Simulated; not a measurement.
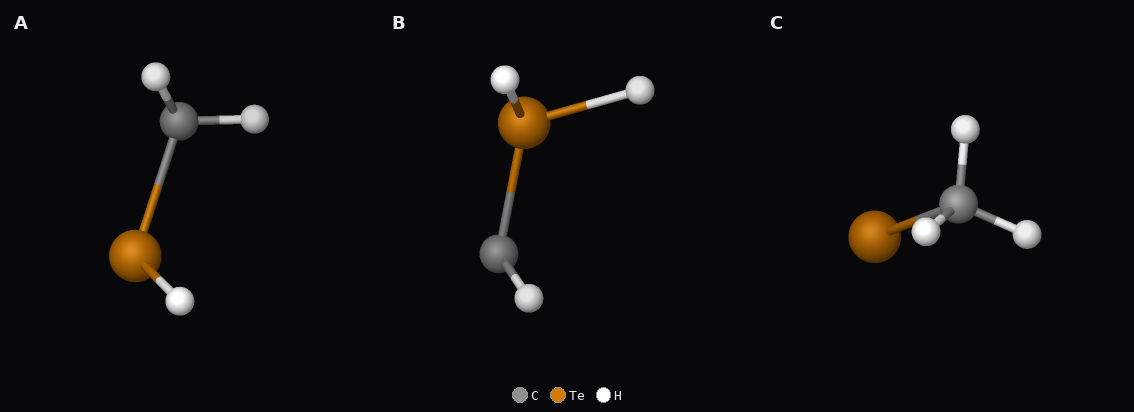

3 stationary structures of one formula. The species has charge −1 and is a spin singlet. Geometries: PBE0-D4/def2-TZVPD. Electronic energies: ωB97M-V/def2-TZVPPD, without zero-point energy. No frequency run is at hand to confirm each as a minimum.

Question: Which structure is the most stable?

Answer: C is lowest (C3v); A lies 2.317 eV above it (Cs), B lies 5.591 eV above it (Cs).

Time and hardware: 3 timed runs behind this (wB97M-V/def2-TZVPPD; inputs of 5 atoms) needed 7 to 7.5 s of wall time each, on 2 threads of Arm Neoverse V2. The hosts were shared with other jobs. The program was a development build.
